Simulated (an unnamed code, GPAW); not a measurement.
**Dielectric function and optical constants of MgHg2P2 (model structure)**

Aim: the dielectric function of MgHg2P2 (model structure), and the optical constants that follow from it. The structure is a model built here, which may or may not match a known phase. It was built so: All Ca replaced by Mg and Cd replaced by Hg in the P-3m1 structure of CaCd2P2. The cell is first relaxed with the unnamed code.

Method: DFT, PBE, plane-wave PAW (GPAW data sets), scalar-relativistic, RPA, optical limit, in GPAW 26.7.0.

### 1. Starting point

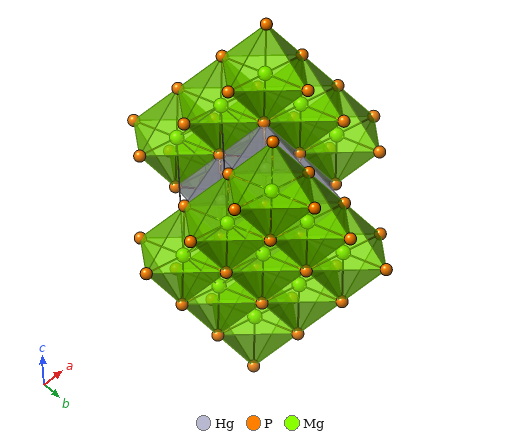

The starting structure, seen from a free direction (mercury light grey, phosphorus orange, magnesium green). 2×2×1 cells are drawn. Some periodic images of atoms are drawn too.

### 2. Relaxation

Spectra hang on bond lengths, so the cell is first brought to its minimum.

This step: DFT, PBE, plane-wave PAW, default files, scalar-relativistic, relaxation (unnamed code).

File input.yaml:

```yaml
crystal:
  lattice:
    - [3.9420314187, 0.0, 0.0]
    - [-1.9710157094, 3.4138993511, 0.0]
    - [0.0, 0.0, 6.48034204]
  atoms:
    - { symbol: Hg, position: [0.6666666667, 0.3333333333, 0.3631] }
    - { symbol: Hg, position: [0.3333333333, 0.6666666667, 0.6369] }
    - { symbol: P, position: [0.6666666667, 0.3333333333, 0.7595] }
    - { symbol: P, position: [0.3333333333, 0.6666666667, 0.2405] }
    - { symbol: Mg, position: [0.0, 0.0, 0.0] }
kpoints:
  mp_grid: { grid: [7, 7, 4] }
scf:
  occupations: { method: fermi_dirac, width: 0.05 }
hamiltonian:
  xc: pbe
output:
  forces: true
  stress: true
relax:
  f_tol: 0.02
  max_steps: 50
  cell: {}
```

The run is started by

```
dft run input.yaml --threads 1 --pin off --max-ram 4096MiB --backend cpu --events-out ev --progress --plain --runs-dir out
```

Numbers of over 12 decimals in the logs are rounded to 6 here.

What it wrote:

```text
Engine: dft, aarch64-unknown-linux-gnu
Pseudopotentials: kind: paw
Pseudopotential: Hg, paw, valence charge 20, recommended cutoff 420 eV (normal), Hg.paw
Pseudopotential: P, paw, valence charge 5, recommended cutoff 420 eV (normal), P.paw
Pseudopotential: Mg, paw, valence charge 10, recommended cutoff 420 eV (normal), Mg.paw
Functional definition: PBE
  parameter kappa = 0.804
  parameter beta = 0.066725
  exchange = pbe_x(kappa = kappa, mu = beta*pi^2/3)
  correlation = pbe_c(beta = beta)
Crystal: 5 atoms, lattice volume = 87.210 Å³
Basis set: ecut = 420 eV, 1737 PW (Γ), exchange–correlation on 54×54×90 points (8 copies of the dense FFT grid, shifted against one another)
Bands: 36, of which v1, the nominal top of the filled ones, is band 30 counted from 1 (29 counted from 0)
Symmetry: 12 space group operations
Space group: P-3m1 (ITA 164), of the structure as read, at distance tolerance 4.4e-5 Å
k-points: 28 of 196
Non-local potential: Hg, projectors of the file, l = 0: 3, l = 1: 2, l = 2: 2, l = 3: 1
Non-local potential: P, projectors of the file, l = 0: 2, l = 1: 2, l = 2: 2
Non-local potential: Mg, projectors of the file, l = 0: 3, l = 1: 2, l = 2: 1
PAW form: soft (Blöchl's): semilocal exchange-correlation on the pseudo side does not see the compensation charge
PAW one-centre angular grid: Hg, 590 points (default); XC on 64 Gauss nodes
PAW one-centre angular grid: P, 110 points (default); XC on 64 Gauss nodes
PAW one-centre angular grid: Mg, 110 points (default); XC on 64 Gauss nodes
Initial density: superposition of atomic densities (neutral atoms: chi_scale 0, normalization atom), corrected by the library's trained network
Initial wavefunctions: pseudopotential atomic-orbital guess
Functional: x = pbe(κ = 0.804, μ = 0.219515), c = pbe(β = 0.066725)
SCF iter   1: F=—  HF=-31059.934983 eV  |F-HF|=—  |Δ(HF+E_count)|=         —  Δρ=2.71e-3  dr2=1.54e-2  ethr=1.77e-3  ⟨swp⟩=7.0  Hψ=4332  notcnv=0
preconditioner: auto → Kerker (q_TF=auto, 2.563 Å⁻¹)  [metal: Δε(μ)=0.093 eV  Ē_g=10.705 eV  σ=0.050 eV  W_gap=0.41  n_scr=22 (ndim 8)  ℏωp=23.9 eV  f_vac=0.005  D(μ)=0.65/eV (n_scr^D=2)]
SCF iter   2: F=—  HF=-31059.933921 eV  |F-HF|=—  |Δ(HF+E_count)|=   1.06e-3  Δρ=1.54e-3  dr2=5.84e-3  ethr=2.57e-5  ⟨swp⟩=2.0  Hψ=1707  notcnv=0  defer=6
SCF iter   3: F=—  HF=-31059.932755 eV  |F-HF|=—  |Δ(HF+E_count)|=   1.17e-3  Δρ=4.38e-4  dr2=5.07e-4  ethr=9.74e-6  ⟨swp⟩=2.0  Hψ=1157  notcnv=0  defer=6
SCF iter   4: F=—  HF=-31059.932674 eV  |F-HF|=—  |Δ(HF+E_count)|=   8.15e-5  Δρ=1.94e-4  dr2=6.57e-5  ethr=8.45e-7  ⟨swp⟩=2.1  Hψ=1418  notcnv=0  defer=6
SCF iter   5: F=—  HF=-31059.932671 eV  |F-HF|=—  |Δ(HF+E_count)|=   2.11e-6  Δρ=6.47e-5  dr2=6.53e-6  ethr=1.10e-7  ⟨swp⟩=2.1  Hψ=1277  notcnv=0  defer=6
SCF iter   6: F=—  HF=-31059.932673 eV  |F-HF|=—  |Δ(HF+E_count)|=   1.95e-6  Δρ=2.36e-5  dr2=1.25e-6  ethr=1.09e-8  ⟨swp⟩=2.0  Hψ=1398  notcnv=0  defer=6
SCF iter   7: F=-31059.932674 eV  HF=-31059.932674 eV  |F-HF|=4.73e-8  |Δ(HF+E_count)|=   1.54e-7  Δρ=8.47e-6  dr2=9.59e-8  ethr=1.67e-10  ⟨swp⟩=3.2  Hψ=4146  notcnv=0
SCF 1 converged in 7 iterations: F = -31059.932674 eV  dr2 = 9.59e-8
  greatest PAW one-centre occupation: 1.000 electrons in one spin orbital (limit 2), on the Hg atom at site 1 (counted from 0), in its partial waves of l = 0
relax step   1: F+E_penalty+E_count = -31059.93267354 eV  Δ(F+E_penalty+E_count) = +0.000e0 eV  max|allowed force component| = 3.071e0 eV/Å  Δτ_max = 0.0000 Å  P = +27.894 GPa  Ω = 87.210 Å³  (7 SCF iters, dr2 threshold 1.00e-7 eV, accepted)
Crystal: 5 atoms, lattice volume = 99.830 Å³
Basis set: ecut = 420 eV, 1943 PW (Γ), exchange–correlation on 54×54×90 points (8 copies of the dense FFT grid, shifted against one another)
Initial density: handed on by an earlier stage of this run
Initial wavefunctions: those handed on with the density
iter 1 solved again at ethr=1.39e-3 eV; its pass at ethr=3.10e-3 eV (dr2=8.36e-1 eV) is discarded
SCF iter   1: F=—  HF=-31061.812072 eV  |F-HF|=—  |Δ(HF+E_count)|=         —  Δρ=1.52e-2  dr2=8.50e-1  ethr=1.39e-3  ⟨swp⟩=1.0  Hψ=5658  notcnv=0
preconditioner: auto → LDOS  [metal: Δε(μ)=0.064 eV  Ē_g=9.981 eV  σ=0.050 eV  W_gap=0.31  n_scr=22 (ndim 8)  ℏωp=22.3 eV  f_vac=0.021  D(μ)=1.14/eV (n_scr^D=2)  β→1.0]
SCF iter   2: F=—  HF=-31061.834294 eV  |F-HF|=—  |Δ(HF+E_count)|=   2.22e-2  Δρ=1.49e-2  dr2=9.99e-1  ethr=1.39e-3  ⟨swp⟩=4.0  Hψ=2002  notcnv=0
SCF iter   3: F=—  HF=-31061.621259 eV  |F-HF|=—  |Δ(HF+E_count)|=   2.13e-1  Δρ=2.38e-3  dr2=8.64e-3  ethr=1.39e-3  ⟨swp⟩=3.0  Hψ=1772  notcnv=0  defer=26
SCF iter   4: F=—  HF=-31061.619708 eV  |F-HF|=—  |Δ(HF+E_count)|=   1.55e-3  Δρ=5.20e-4  dr2=2.52e-4  ethr=1.44e-5  ⟨swp⟩=2.0  Hψ=1497  notcnv=0  defer=26
SCF iter   5: F=—  HF=-31061.619692 eV  |F-HF|=—  |Δ(HF+E_count)|=   1.66e-5  Δρ=1.90e-4  dr2=2.06e-5  ethr=4.21e-7  ⟨swp⟩=2.1  Hψ=1653  notcnv=0  defer=26
SCF iter   6: F=—  HF=-31061.619695 eV  |F-HF|=—  |Δ(HF+E_count)|=   2.91e-6  Δρ=2.27e-5  dr2=5.19e-7  ethr=3.44e-8  ⟨swp⟩=2.0  Hψ=1735  notcnv=0  defer=26
SCF iter   7: F=-31061.619695 eV  HF=-31061.619695 eV  |F-HF|=1.33e-9  |Δ(HF+E_count)|=   2.64e-7  Δρ=6.37e-6  dr2=5.07e-8  ethr=8.33e-10  ⟨swp⟩=4.9  Hψ=3372  notcnv=0
SCF 2 converged in 7 iterations: F = -31061.619695 eV  dr2 = 5.07e-8
relax step   2: F+E_penalty+E_count = -31061.61969481 eV  Δ(F+E_penalty+E_count) = -1.687e0 eV  max|allowed force component| = 7.273e-1 eV/Å  Δτ_max = 0.1176 Å  P = +6.609 GPa  Ω = 99.830 Å³  energy of the carried Pulay correction = -3.572e-3 eV  (7 SCF iters, dr2 threshold 5.00e-7 eV, accepted)
Crystal: 5 atoms, lattice volume = 105.490 Å³
Basis set: ecut = 420 eV, 2045 PW (Γ), exchange–correlation on 54×54×90 points (8 copies of the dense FFT grid, shifted against one another)
iter 1 solved again at ethr=1.31e-4 eV; its pass at ethr=3.10e-3 eV (dr2=7.85e-2 eV) is discarded
SCF iter   1: F=—  HF=-31061.813504 eV  |F-HF|=—  |Δ(HF+E_count)|=         —  Δρ=5.31e-3  dr2=8.06e-2  ethr=1.31e-4  ⟨swp⟩=2.0  Hψ=5109  notcnv=0
preconditioner: auto → LDOS  [metal: Δε(μ)=0.057 eV  Ē_g=9.493 eV  σ=0.050 eV  W_gap=0.28  n_scr=22 (ndim 8)  ℏωp=21.7 eV  f_vac=0.018  D(μ)=1.04/eV (n_scr^D=2)  β→1.0]
SCF iter   2: F=—  HF=-31061.810532 eV  |F-HF|=—  |Δ(HF+E_count)|=   2.97e-3  Δρ=4.23e-3  dr2=8.02e-2  ethr=1.31e-4  ⟨swp⟩=3.2  Hψ=1922  notcnv=0
SCF iter   3: F=—  HF=-31061.795223 eV  |F-HF|=—  |Δ(HF+E_count)|=   1.53e-2  Δρ=9.81e-4  dr2=4.09e-3  ethr=1.31e-4  ⟨swp⟩=3.1  Hψ=1540  notcnv=0  defer=26
SCF iter   4: F=—  HF=-31061.794371 eV  |F-HF|=—  |Δ(HF+E_count)|=   8.52e-4  Δρ=2.47e-4  dr2=3.31e-5  ethr=6.82e-6  ⟨swp⟩=2.2  Hψ=1441  notcnv=0  defer=26
SCF iter   5: F=—  HF=-31061.794424 eV  |F-HF|=—  |Δ(HF+E_count)|=   5.37e-5  Δρ=7.47e-5  dr2=3.53e-6  ethr=5.51e-8  ⟨swp⟩=2.7  Hψ=1535  notcnv=0  defer=26
SCF iter   6: F=-31061.794425 eV  HF=-31061.794425 eV  |F-HF|=4.98e-8  |Δ(HF+E_count)|=   5.95e-7  Δρ=1.07e-5  dr2=9.52e-8  ethr=8.33e-10  ⟨swp⟩=5.0  Hψ=3662  notcnv=0
SCF 3 converged in 6 iterations: F = -31061.794425 eV  dr2 = 9.52e-8
relax step   3: F+E_penalty+E_count = -31061.79442497 eV  Δ(F+E_penalty+E_count) = -1.747e-1 eV  max|allowed force component| = 3.550e-1 eV/Å  Δτ_max = 0.0437 Å  P = +1.702 GPa  Ω = 105.490 Å³  energy of the carried Pulay correction = -5.024e-3 eV  (6 SCF iters, dr2 threshold 5.00e-7 eV, accepted)
[...]
relax step   4: F+E_penalty+E_count = -31061.82556719 eV  Δ(F+E_penalty+E_count) = -3.114e-2 eV  max|allowed force component| = 6.103e-2 eV/Å  Δτ_max = 0.0483 Å  P = +0.216 GPa  Ω = 106.905 Å³  energy of the carried Pulay correction = -5.374e-3 eV  (6 SCF iters, dr2 threshold 5.00e-7 eV, accepted)
[...]
relax step   5: F+E_penalty+E_count = -31061.82644462 eV  Δ(F+E_penalty+E_count) = -8.774e-4 eV  max|allowed force component| = 1.589e-3 eV/Å  Δτ_max = 0.0112 Å  P = -0.001 GPa  Ω = 107.114 Å³  energy of the carried Pulay correction = -5.425e-3 eV  (5 SCF iters, dr2 threshold 2.33e-7 eV, accepted)
[...]
relax step   6: F+E_penalty+E_count = -31061.83525083 eV  Δ(F+E_penalty+E_count) = -8.806e-3 eV  max|allowed force component| = 9.487e-4 eV/Å  Δτ_max = 0.0000 Å  P = +0.121 GPa  Ω = 107.114 Å³  stress off target by 1.22e-1 GPa  SCF on the basis re-selected at this cell (its energy is not comparable with the rows above)  (7 SCF iters)
[...]
relax step   7: F+E_penalty+E_count = -31061.83528862 eV  Δ(F+E_penalty+E_count) = -3.779e-5 eV  max|allowed force component| = 2.515e-3 eV/Å  Δτ_max = 0.0008 Å  P = +0.002 GPa  Ω = 107.336 Å³  energy of the carried Pulay correction = -4.407e-5 eV  (5 SCF iters, dr2 threshold 3.74e-8 eV, accepted)
iter 1 solved again at ethr=7.30e-8 eV; its pass at ethr=3.10e-3 eV (dr2=4.38e-5 eV) is discarded
SCF iter   1: F=—  HF=-31061.835260 eV  |F-HF|=—  |Δ(HF+E_count)|=         —  Δρ=6.97e-5  dr2=1.17e-7  ethr=7.30e-8  ⟨swp⟩=4.0  Hψ=6956  notcnv=0
preconditioner: auto → LDOS  [metal: Δε(μ)=0.080 eV  Ē_g=9.251 eV  σ=0.050 eV  W_gap=0.35  n_scr=22 (ndim 8)  ℏωp=21.5 eV  f_vac=0.019  D(μ)=1.12/eV (n_scr^D=2)  β→1.0]
SCF iter   2: F=—  HF=-31061.835330 eV  |F-HF|=—  |Δ(HF+E_count)|=   6.99e-5  Δρ=2.41e-6  dr2=7.77e-9  ethr=1.95e-10  ⟨swp⟩=3.8  Hψ=2217  notcnv=0
SCF iter   3: F=—  HF=-31061.835330 eV  |F-HF|=—  |Δ(HF+E_count)|=  9.46e-10  Δρ=1.84e-6  dr2=4.82e-9  ethr=1.30e-11  ⟨swp⟩=2.1  Hψ=1832  notcnv=0
SCF iter   4: F=—  HF=-31061.835330 eV  |F-HF|=—  |Δ(HF+E_count)|=  8.99e-10  Δρ=7.81e-7  dr2=7.61e-10  ethr=8.04e-12  ⟨swp⟩=3.0  Hψ=1486  notcnv=0
SCF iter   5: F=—  HF=-31061.835330 eV  |F-HF|=—  |Δ(HF+E_count)|=  1.93e-10  Δρ=1.60e-7  dr2=6.82e-11  ethr=1.27e-12  ⟨swp⟩=2.0  Hψ=1452  notcnv=0
SCF iter   6: F=-31061.835330 eV  HF=-31061.835330 eV  |F-HF|=7.28e-12  |Δ(HF+E_count)|=  2.18e-11  Δρ=2.99e-8  dr2=1.25e-12  ethr=1.00e-12  ⟨swp⟩=4.8  Hψ=3302  notcnv=0
SCF 8 converged in 6 iterations: F = -31061.835330 eV  dr2 = 1.25e-12
relax step   8: F+E_penalty+E_count = -31061.83533013 eV  Δ(F+E_penalty+E_count) = -4.151e-5 eV  max|allowed force component| = 2.514e-3 eV/Å  Δτ_max = 0.0000 Å  P = +0.002 GPa  Ω = 107.336 Å³  stress off target by 9.34e-3 GPa  SCF on the basis re-selected at this cell (its energy is not comparable with the rows above)  (6 SCF iters)
basis re-selected at this cell: Δ(F+E_penalty+E_count) = -4.151e-5 eV, ΔP = -0.000 GPa vs the last step (what re-selecting the basis moved, of the pressure what is left beyond the Pulay correction that the steps carried, after the strain that the cell walked since its last selection, with what the two solves' SCF thresholds leave and, on support functions, any second-order correction that the steps lacked; it is no m [...]
SCF converged after 6 iterations
Free energy (F): -31061.835330 eV
Harris-Foulkes:  -31061.835330 eV  (|F-HF|=7.28e-12)
Internal energy: -31061.826141 eV  (E = F + TS)
E sigma→0 (E₀):  -31061.830735 eV
Entropy (-TS):   -0.009189 eV (-1.838 meV/atom)
Fermi energy:    10.222366 eV
--- Per-component energies (eV) ---
  E_band       = -1236.809505
  E_kinetic    = 1419.775923
  E_local      = -8150.902933  (includes V_loc(G=0)·N_el)
  E_nonlocal   = 307.320093
  E_hartree    = 3396.855881
  E_xc         = -591.775689
  E_vxc        = -682.333467  (∫ρ·V_xc dr)
  E_paw        = -21319.225152  (= ΣΔE_a)
  E_vpaw       = -924.382840  (= ΣTr[D̂ρ^β])
  E_aug_tail   = 0.001856  (compensation charges beyond the density's cutoff)
  E_ewald      = -6123.876121
  E_smearing   = -0.009189  (= −TS)
  E_closure    = -0.000000  (closes the sum)
  Σ components = -31061.835330   (vs F -31061.835330, Δ=0.00e0)
--- Forces (eV/Å), atoms counted from 1 ---
  atom   1  Hg    -0.00000000    -0.00000000    -0.00251428
  atom   2  Hg     0.00000000     0.00000000     0.00251428
  atom   3  P     -0.00000000     0.00000000    -0.00066882
  atom   4  P      0.00000000    -0.00000000     0.00066882
  atom   5  Mg     0.00000000     0.00000000     0.00000000
  max |Σ_I F_I| component: 2.78e-17 eV/Å
--- Stress (GPa, compression-positive) ---
        0.006999       0.000000       0.000000
       -0.000000       0.006999       0.000000
        0.000000       0.000000      -0.009345
  P = ⅓ Tr σ = 0.0016 GPa (0.016 kbar)
--- Relaxed structure (6 steps of the walk, 6 accepted, 2 SCFs on fresh bases) ---
  F+E_penalty+E_count = -31061.83533013 eV   max|allowed force component| = 2.514e-3 eV/Å   (the final SCF, on the basis selected at the relaxed cell)
  cell:  # Å, volume = 107.3360 Å³
    - [4.208047, 3.081558745087579e-11, 0]
    - [-2.104024, 3.644276, 0]
    - [0, 0, 6.999283]
  atoms:
    - { symbol: Hg, position: [0.666667, 0.333333, 0.357148] }
    - { symbol: Hg, position: [0.333333, 0.666667, 0.642852] }
    - { symbol: P, position: [0.666667, 0.333333, 0.791324] }
    - { symbol: P, position: [0.333333, 0.666667, 0.208676] }
    - { symbol: Mg, position: [0, 0, 0] }
```

Elapsed: 31 s, on 1 thread of Arm Neoverse V2, shared host; peak memory 0.41 GiB.

The steps of the relaxation:

| step | energy less that of the first step (eV) | largest force component (eV/Å) | pressure (GPa) | volume (Å³) |
| --- | --- | --- | --- | --- |
| 1 | 0.0000 | 3.0712 | 27.89 | 87.21 |
| 2 | -1.6870 | 0.7273 | 6.61 | 99.83 |
| 3 | -1.8618 | 0.3550 | 1.70 | 105.49 |
| 4 | -1.8929 | 0.0610 | 0.22 | 106.91 |
| 5 | -1.8938 | 0.0016 | 0.00 | 107.11 |
| 6* | -1.9026 | 0.0009 | 0.12 | 107.11 |
| 7 | -1.9026 | 0.0025 | 0.00 | 107.34 |
| 8* | -1.9027 | 0.0025 | 0.00 | 107.34 |

Relaxation steps marked * repeat the geometry before them on a plane-wave basis chosen anew for their cell, so energy and pressure can jump there.

The run keeps the 12 symmetry operations that it works with, so distortions that break them were not tested.

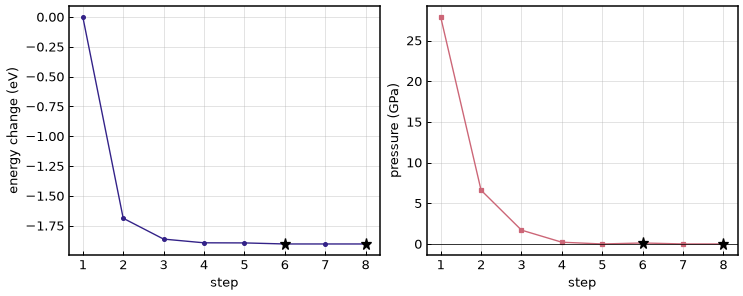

Energy and pressure along the relaxation. Stars mark steps on a basis chosen anew.

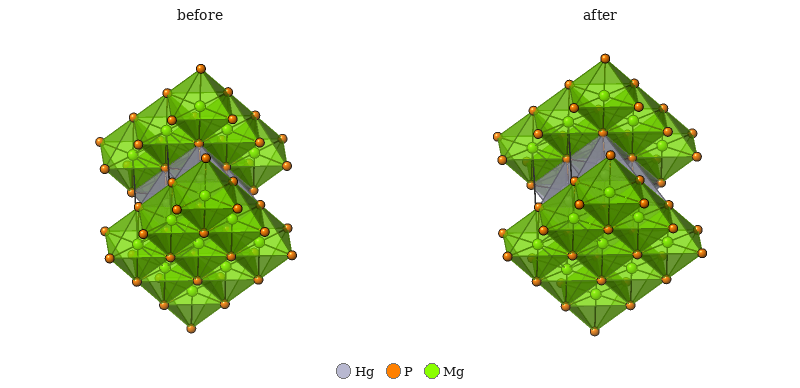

The structure before and after the relaxation, drawn at the same scale.

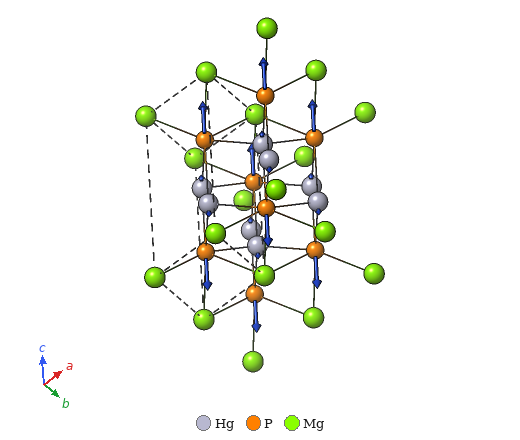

Displacements in the relaxation, exaggerated, measured against the changing cell; the longest in the cell stands for 0.22 Å. Bonds to atoms that aren't drawn are left out. 2×2×1 cells are drawn. Some periodic images of atoms are drawn too.

| conventional cell, symmetrised | before | after | change |
| --- | --- | --- | --- |
| a (Å) | 3.942 | 4.208 | +6.7 % |
| b (Å) | 3.942 | 4.208 | +6.7 % |
| c (Å) | 6.480 | 6.999 | +8.0 % |
| volume (Å³/atom) | 17.44 | 21.47 | +23.1 % |

The atoms that moved most (Å, as changes of fractional coordinates times the final cell):

| atom | dx | dy | dz | length |
| --- | --- | --- | --- | --- |
| P4 | 0.000 | 0.000 | -0.223 | 0.223 |
| P3 | 0.000 | 0.000 | 0.223 | 0.223 |
| Hg1 | 0.000 | 0.000 | -0.042 | 0.042 |
| Hg2 | 0.000 | 0.000 | 0.042 | 0.042 |

The relaxed structure:

```xyz
5
Lattice="4.2080 0.0000 0.0000 -2.1040 3.6443 0.0000 0.0000 0.0000 6.9993" Properties=species:S:1:pos:R:3 pbc="T T T"
Hg    2.1040    1.2148    2.4998
Hg    0.0000    2.4295    4.4995
P     2.1040    1.2148    5.5387
P     0.0000    2.4295    1.4606
Mg    0.0000    0.0000    0.0000
```

The relaxation ends with a largest force component of 0.0025 eV/Å and a pressure of 0.00 GPa.

[end of part 1 of 3]

[Machine, clock and banner lines and Python warnings are left out of the logs.]

[Logs are printed without paths, hosts, clocks, repeated set-up lines and the standing remarks that a program may print on its own settings, such as how far it seeks lower states.]

[Hosts, paths, dates, database ids (printed as entryN), source tags and the programs' standing remarks are cut or masked in the printed files.]
